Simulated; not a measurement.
# Amorphous As2Se3: valence band and core levels, part 6 of 7

How wide do site differences make the core lines of amorphous As2Se3?

DFT, PBE, plane-wave PAW, scalar-relativistic; PAW set soft_1.

So far. Step 5 (Dynamics at 300 K): Beyond half the shortest lattice vector, 5.0 Å, g(r) counts periodic images.

## 7. Valence states

The base run gives the projected DOS, from which the spectra are built.

Input file input.yaml:

```yaml
crystal:
  lattice:
    - [9.9238207262, 0.0, 0.0]
    - [0.0, 9.9238207262, 0.0]
    - [0.0, 0.0, 9.9238207262]
  atoms:
    - { symbol: As, position: [0.5271018033, 1.0823731163, 0.633284243] }
    - { symbol: As, position: [0.27852437, 0.381578572, 0.8253665511] }
    - { symbol: As, position: [-0.1805945393, 0.9816214858, 0.8926102856] }
    - { symbol: As, position: [0.6108777808, 0.4171291415, 0.4483494884] }
    - { symbol: As, position: [0.1670984003, 0.5573197875, 0.5465815548] }
    - { symbol: As, position: [0.5384613225, 1.037783715, 0.164198711] }
    - { symbol: As, position: [0.0647678471, 0.6572160977, -0.0202317442] }
    - { symbol: As, position: [0.8080423946, 0.7340406971, 0.5723117203] }
    - { symbol: As, position: [0.5486568503, 0.4020127107, 0.0880800545] }
    - { symbol: As, position: [0.0861952402, 0.0398512189, 0.9116326147] }
    - { symbol: As, position: [0.7435738231, 0.2167568461, 0.6301087291] }
    - { symbol: As, position: [0.3456881571, 0.6020946285, 0.7273772732] }
    - { symbol: As, position: [0.2994718803, 0.2277809412, 0.3510682411] }
    - { symbol: As, position: [0.8031871713, 0.6634207867, 0.2262982954] }
    - { symbol: Se, position: [0.7161682454, 0.7336589329, 1.0021772931] }
    - { symbol: Se, position: [-0.0603700791, 1.0728403956, 0.6180477412] }
    - { symbol: Se, position: [0.5709558092, 0.5444969976, 0.6558159743] }
    - { symbol: Se, position: [-0.2380250733, 0.4959714077, -0.014323366] }
    - { symbol: Se, position: [0.2267588775, 0.4848916077, 1.0411134272] }
    - { symbol: Se, position: [0.5033364851, 0.5574226257, 0.2746795036] }
    - { symbol: Se, position: [0.4775339892, 0.9510014008, 0.4075951441] }
    - { symbol: Se, position: [0.2235325517, 0.8374760424, -0.0835237247] }
    - { symbol: Se, position: [0.5751690728, 0.8781666864, 0.7298391563] }
    - { symbol: Se, position: [0.0629231191, 0.4118501617, 0.7137585194] }
    - { symbol: Se, position: [-0.0504254102, 0.1153002919, 0.379896025] }
    - { symbol: Se, position: [0.2381152932, 0.0054215134, 0.4209475372] }
    - { symbol: Se, position: [0.0549361297, 0.7724828037, 0.5920396377] }
    - { symbol: Se, position: [0.7641268155, 0.8696580109, 0.3683387447] }
    - { symbol: Se, position: [0.6829640054, 0.2335450962, 0.2090862414] }
    - { symbol: Se, position: [-0.055416516, 0.021610788, 1.0997885684] }
    - { symbol: Se, position: [0.7113342063, 0.2083725323, 0.8716193907] }
    - { symbol: Se, position: [1.0742321898, 0.3176639911, 0.3351591032] }
    - { symbol: Se, position: [0.0489963164, 0.6993092103, 0.2193595904] }
    - { symbol: Se, position: [0.8440652519, 0.5028551863, 0.4661178941] }
    - { symbol: Se, position: [0.3363254477, 0.1557962691, 0.1144794739] }
kpoints:
  mp_grid: { grid: [2, 2, 2] }
scf:
  occupations: { method: fermi_dirac, width: 0.03 }
  n_extra_bands: 46
hamiltonian:
  xc: pbe
  pseudopotentials: { kind: paw, paw: { folder: soft_1 } }
output:
  forces: true
  stress: true
  dos:
    projected:
      site_lists:
        As: [0, 1, 2, 3, 4, 5, 6, 7, 8, 9, 10, 11, 12, 13]
        Se: [14, 15, 16, 17, 18, 19, 20, 21, 22, 23, 24, 25, 26, 27, 28, 29, 30, 31, 32, 33, 34]
    de: 0.05
    e_range: [-30, 12]
    method: { smearing: { sigma: 0.15, scheme: gaussian } }
  write_density: true
  write_potential: true
  elf: true
  volumetric_format: npy
```

The run is started by

```bash
$ dft run input.yaml --threads 8 --pin off --max-ram 23552MiB --backend cpu --events-out ev --progress --plain --runs-dir out
```

Numbers of over 12 decimals in the logs are rounded to 6 here.

Output:

```text
[...]
Crystal: 35 atoms, lattice volume = 977.320 Å³
Basis set: ecut = 420 eV, 19093 PW (Γ), exchange–correlation on 144×144×144 points (8 copies of the dense FFT grid, shifted against one another)
Bands: 319, of which v1, the nominal top of the filled ones, is band 273 counted from 1 (272 counted from 0)
Symmetry: 1 space group operations
[...]
k-points: 8
[...]
SCF iter   1: F=—  HF=-182842.097978 eV  |F-HF|=—  |Δ(HF+E_count)|=         —  Δρ=3.26e-2  dr2=3.25e1  ethr=3.10e-3  ⟨swp⟩=6.0  Hψ=9027  notcnv=0
[...]
SCF iter  13: F=-182836.068465 eV  HF=-182836.068465 eV  |F-HF|=7.39e-9  |Δ(HF+E_count)|=   7.89e-8  Δρ=8.30e-7  dr2=1.83e-8  ethr=1.83e-11  ⟨swp⟩=14.1  Hψ=19492  notcnv=0
SCF 1 converged in 13 iterations: F = -182836.068465 eV  dr2 = 1.83e-8
[...]
SCF converged after 13 iterations
Free energy (F): -182836.068465 eV
[...]
Internal energy: -182836.068448 eV  (E = F + TS)
E sigma→0 (E₀):  -182836.068457 eV
Entropy (-TS):   -0.000017 eV (-0.000 meV/atom)
Fermi energy:    6.638270 eV
[...]
--- Forces (eV/Å), atoms counted from 1 ---
  atom   1  As    -0.00665411     0.00853289     0.00577199
  atom   2  As     0.00633787    -0.01948199    -0.01523096
  atom   3  As    -0.00730266     0.00273138     0.00712469
  atom   4  As    -0.03122589    -0.01357517     0.02181155
  atom   5  As     0.02063744     0.01689471    -0.00829978
  atom   6  As    -0.01837689    -0.00107807     0.00194262
  atom   7  As    -0.00013997     0.01708384     0.01124316
  atom   8  As     0.03254070     0.00272704     0.00825753
  atom   9  As    -0.00887371    -0.01448173    -0.01546662
  atom  10  As     0.01462265    -0.01330591     0.00429960
  atom  11  As    -0.01381101    -0.00630136     0.00612440
  atom  12  As     0.04811824    -0.01189534    -0.03309877
  atom  13  As     0.02961022     0.00703464     0.02442963
  atom  14  As     0.02569207     0.00091070    -0.01308333
  atom  15  Se    -0.00581521    -0.01333685     0.00825065
  atom  16  Se     0.02172369    -0.00820549    -0.00142478
  atom  17  Se    -0.04598960     0.01066620     0.01270248
  atom  18  Se    -0.00785645     0.00772514    -0.00083885
  atom  19  Se    -0.00179293    -0.00639279     0.03102627
  atom  20  Se    -0.00883278     0.00682971     0.00764715
  atom  21  Se     0.00099834     0.00176891     0.00363782
  atom  22  Se    -0.01565287    -0.00071466    -0.00040267
  atom  23  Se     0.00422065     0.00144316     0.00835044
  atom  24  Se    -0.01586563    -0.00706364     0.02168524
  atom  25  Se    -0.00893688    -0.02314110    -0.00351704
  atom  26  Se    -0.00944217     0.00008585     0.00037290
  atom  27  Se    -0.02833058     0.00082127    -0.00043428
  atom  28  Se     0.00322458    -0.00830339     0.00584440
  atom  29  Se     0.01954074     0.01417817    -0.00331043
  atom  30  Se    -0.00085657     0.01090775    -0.01957558
  atom  31  Se     0.00232267     0.01362298    -0.00841031
  atom  32  Se     0.00299506     0.01338695    -0.01362063
  atom  33  Se    -0.00512659    -0.00702286    -0.01384013
  atom  34  Se     0.01342036     0.02144406     0.00392214
  atom  35  Se    -0.00511346    -0.00449418    -0.04387210
  max |Σ_I F_I| component: 1.84e-5 eV/Å
--- Stress (GPa, compression-positive) ---
        1.868420      -0.203476      -0.127143
       -0.203476       2.349561       0.160375
       -0.127143       0.160374       2.698697
  P = ⅓ Tr σ = 2.3056 GPa (23.056 kbar)
--- Band table (eV; the first three rows and the last of 8) ---
  k-point 0: bands = [... 269 lower, 5.8294, 5.9362, 6.1655, 6.2266, 6.9190, 7.2740, 7.4502, 7.5107, ... 42 higher]
  k-point 1: bands = [... 269 lower, 5.8240, 5.8862, 5.9976, 6.3374, 7.0189, 7.3451, 7.5285, 7.5607, ... 42 higher]
  k-point 2: bands = [... 269 lower, 5.8198, 5.9091, 6.0239, 6.1364, 6.9864, 7.3145, 7.4895, 7.5171, ... 42 higher]
  k-point 7: bands = [... 269 lower, 5.8114, 5.8497, 5.8885, 6.0793, 7.0785, 7.3079, 7.4296, 7.5326, ... 42 higher]
```

Wall time 72 s (8 threads of Arm Neoverse V1, shared host); peak memory 9.3 GiB; 9.2 min of CPU time.

A gap read on the k-mesh alone can miss the band edges.

This step gave:

```yaml
pressure: 2.306 GPa
gap_on_the_k_mesh: 0.5752 eV
zero_of_energy: valence-band maximum
share_of_occupied_states_in_no_projected_shell: 0.0082 of the occupied states in the window
```

The DOS has structure finer than the step of the table below, so its rows give means over 1 eV, whole bins alone (the curve runs from -17.4 to 5.67 eV). Peaks (eV: height): total -3.4: 25.8, -0.9: 27.3, 1.6: 24.6, 2.5: 28.5; Se 4p -0.9: 21.8, 2.5: 12.2; As 4p -12.9: 1.87, -3.9: 8.77, 2.8: 13.4; As 4s -14.4: 4.12, -10.5: 6.06, -9.7: 6.74, -9.0: 6.20; Se 4s -14.4: 9.53, -13.8: 8.78, -12.8: 14.3, -9.7: 4.12.

DOS against E, zero at the valence-band maximum; means over each step; values in states/eV/cell:

```
E (eV)  total   Se 4p   As 4p   As 4s   Se 4s
   -16  0.569  0.0341  0.0218  0.0927   0.419
   -15   8.86   0.599   0.562    1.99    5.69
   -14   12.6   0.755    1.19    2.80    7.80
   -13   14.4   0.496    1.46    1.42    10.9
   -12   5.70   0.437   0.344   0.687    4.21
   -11   7.36   0.919   0.480    4.20    1.74
   -10   10.7    1.52   0.495    5.61    3.07
    -9   7.98    1.14   0.363    4.14    2.32
    -8   1.87   0.234   0.141    1.15   0.337
    -7      0       0       0       0       0
    -6   4.49    3.00    1.27  0.0626   0.123
    -5   20.1    11.8    7.17   0.342   0.525
    -4   22.5    12.9    8.10   0.536   0.725
    -3   24.0    14.2    7.95   0.792   0.712
    -2   23.8    15.8    6.17   0.931   0.531
    -1   25.0    19.6    3.69   0.929   0.384
     0   6.36    4.55    1.34   0.272  0.0803
     1   13.7    5.85    6.21   0.392   0.566
     2   25.1    10.7    11.6   0.579   0.710
     3   26.8    11.0    12.6   0.478   0.539
     4   16.1    6.11    7.76   0.280   0.287
     5   2.59   0.701    1.15  0.0371  0.0414
```

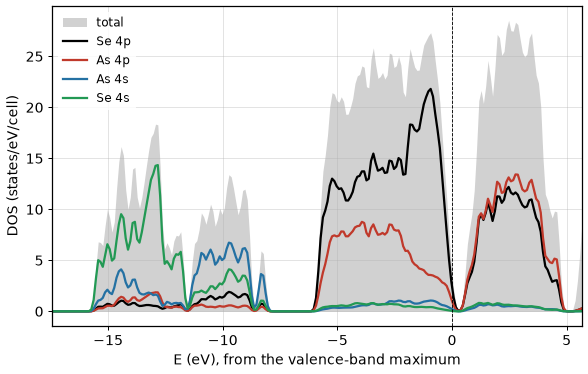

DOS against E.

This run's widths, added to any smearing of the DOS itself: Gaussian 0.2 eV, Lorentzian 0.1 eV plus 0.08 an eV of depth. The intensity by binding energy, zero at the valence-band maximum; values in % of the maximum within 13 eV:

```
binding energy (eV)  21.2 eV  60 eV  1486.7 eV  5414.7 eV  9251.7 eV
                0.0     21.7   22.8       22.6       19.8       14.6
                2.5     83.6   89.4       88.6       77.9       57.4
                5.0     63.9   66.6       66.7       57.6       41.8
                7.5     3.10   12.1       9.40       13.1       12.4
               10.0     6.68   68.1       49.1       76.6       75.6
               12.5        -   70.1       51.7       83.5       83.5
               15.0        -   54.1       39.6       63.9       63.9
```

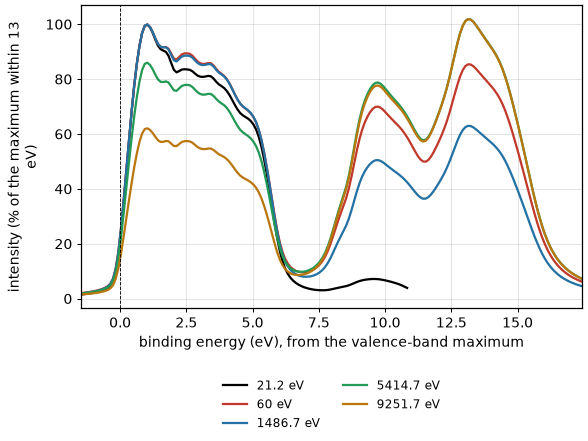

Intensity against binding energy.

Maxima picked by a test of local sharpness, so broad peaks and shoulders can be missing; peaks within 0.45 eV of a curve's cut are left out. Valence peaks, by row:

```
photon energy (eV)  binding energy (eV)  height (% of the maximum within 13 eV)  main shell  its share (%)
              21.2                3.356                                   81.21       Se 4p          74.23
              21.2                2.406                                   83.62       Se 4p          75.47
              21.2                1.006                                     100       Se 4p           89.4
                60                13.16                                   85.46       Se 4s          78.13
                60                9.706                                   70.03       As 4s          53.66
                60                3.356                                   85.92       Se 4p          60.38
                60                2.506                                   89.41       Se 4p          60.26
                60                1.006                                     100       Se 4p          76.93
              1487                13.16                                   63.02       Se 4s          77.25
              1487                9.706                                   50.53       As 4s          48.95
              1487                3.356                                   85.54       Se 4p          63.23
              1487                2.506                                   88.57       Se 4p           63.4
              1487                1.006                                     100       Se 4p          80.18
              5415                13.16                                   101.9       Se 4s          81.28
              5415                9.706                                   78.81       As 4s          52.52
              5415                2.506                                   77.91       Se 4p          56.95
              5415                1.006                                   86.06       Se 4p          73.62
              9252                13.16                                   101.9       Se 4s          82.58
              9252                9.706                                   77.72       As 4s          53.59
              9252                2.506                                   57.44       Se 4p          51.57
              9252                1.756                                   57.52       Se 4p          61.67
              9252                1.006                                   62.14       Se 4p          68.05
```

Shapes are the site's partial DOS without matrix elements, which overweights lines from ligand s bands. The intensity by emission energy less the core level's binding energy, zero at the valence-band maximum; read off at these points; 7 of 10 lines; values in % of the unpolarised maximum:

```
emission energy less the core level's binding energy (eV)  As K-beta valence  As K-beta valence, E along x  As K-beta valence, E along y  As K-beta valence, E along z  As L3-N1  Se K-beta valence  Se K-beta valence, E along x
                                                    -16.0               6.64                          6.75                          6.50                          6.68      19.0               3.84                          3.81
                                                    -14.0               13.5                          13.9                          13.0                          13.5      47.3               6.35                          6.28
                                                    -12.0               13.4                          14.3                          13.3                          12.6      49.1               8.59                          8.37
                                                    -10.0               13.4                          14.3                          13.1                          12.9      99.6               13.0                          12.7
                                                     -8.0               17.7                          18.2                          17.7                          17.3      43.2               17.4                          17.6
                                                     -6.0               48.1                          49.8                          47.1                          47.3      13.0               43.1                          43.0
                                                     -4.0               97.0                          93.7                          99.1                          98.3      16.9               83.4                          84.5
                                                     -3.4              100.0                          95.5                           103                           101      19.2               90.5                          92.6
                                                     -3.2               99.7                          95.3                           103                           100      20.0               92.4                          94.8
                                                     -2.0               85.0                          83.1                          88.9                          83.0      22.9               99.8                           102
                                                      0.0               37.1                          36.5                          39.1                          35.6      10.7               58.6                          55.7
```

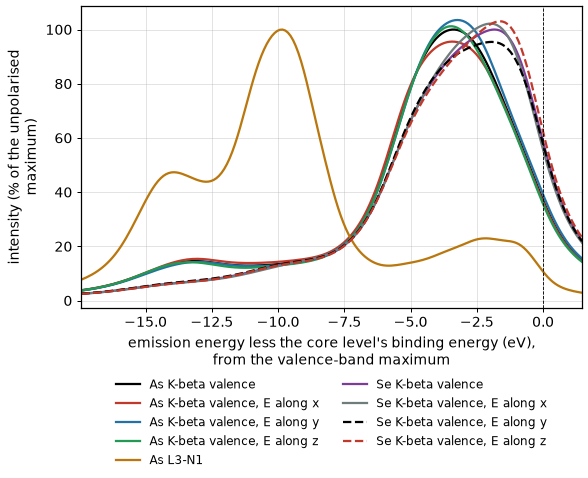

Intensity, plotted against emission energy less the core level's binding energy.

Shapes are the site's partial DOS without matrix elements, which overweights lines from ligand s bands. Emission peaks, by row:

```
                        line  energy (eV)  height (%)
           As K-beta valence       -3.406         100
As K-beta valence, E along x       -3.406       95.54
As K-beta valence, E along y       -3.256       103.5
As K-beta valence, E along z       -3.456       101.2
                    As L3-N1       -13.96       47.35
                    As L3-N1       -9.856         100
                    As L3-N1       -2.156       22.96
           Se K-beta valence       -1.856         100
Se K-beta valence, E along x       -2.006       102.2
Se K-beta valence, E along y       -1.956       95.43
Se K-beta valence, E along z       -1.606       103.1
                    Se L3-N1       -13.26         100
```

The broadened DOS, unweighted empty DOS by E, zero at the valence-band maximum; read off at these points:

```
E (eV)  broadened DOS, unweighted empty DOS (states/eV/cell)
 -0.50                                                4.4e-5
  0.00                                                0.0741
  0.50                                                  3.28
  1.00                                                  13.8
  1.50                                                  22.1
  2.00                                                  25.2
  2.50                                                  27.4
  2.67                                                  27.6
  3.00                                                  26.6
  3.50                                                  24.8
  4.00                                                  15.4
  4.50                                                  8.23
  5.00                                                  1.32
```

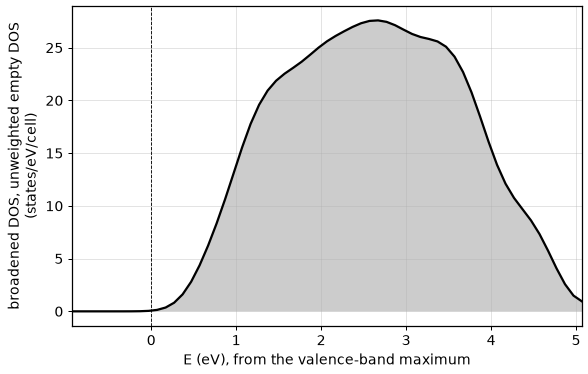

Broadened DOS, unweighted empty DOS, plotted against E.

Recipe: projected DOS times atomic cross section and asymmetry factor (unpolarised light, 60° from the beam), occupied states only, Fermi edge at 300 K, a Lorentzian width of 0.1 eV growing by 0.08 eV per eV of binding energy, and a resolution of 0.2 eV. Curves are cut 10 eV under the photon energy, above any shell that the free atom's threshold puts out of reach, or at the lower edge of the window: 10.9 eV at 21.2 eV, 17.5 eV at 60 eV, 17.5 eV at 1486.7 eV, 17.5 eV at 5414.7 eV and 17.5 eV at 9251.7 eV. Matrix elements of the solid and inelastic losses aren't modelled, nor non-dipole terms, which matter above 3 keV.

How the area divides among the shells (%):

```
shell  21.2 eV  60 eV  1486.7 eV  5414.7 eV  9251.7 eV
As 4s      0.0   20.9       16.1       22.5       25.6
As 4p     21.2   11.5       14.2        9.0        6.7
Se 4s      0.0   34.1       29.0       41.4       47.4
Se 4p     78.8   33.5       40.8       27.0       20.3
```

The largest force component on a free atom is 0.048 eV/Å, a little over the usual target of 0.03 eV/Å.

(Continued in part 7 of 7.)

[Logs are printed without paths, hosts, clocks, repeated set-up lines and the standing remarks that a program may print on its own settings, such as how far it seeks lower states.]

[Hosts, paths, dates, database ids (printed as entryN), source tags and the programs' standing remarks are cut or masked in the printed files.]

[Maps of the electrostatic potential energy from the program leave out the sawtooth potential of an applied field or a dipole correction, so their vacuum need not be flat; work functions include it.]
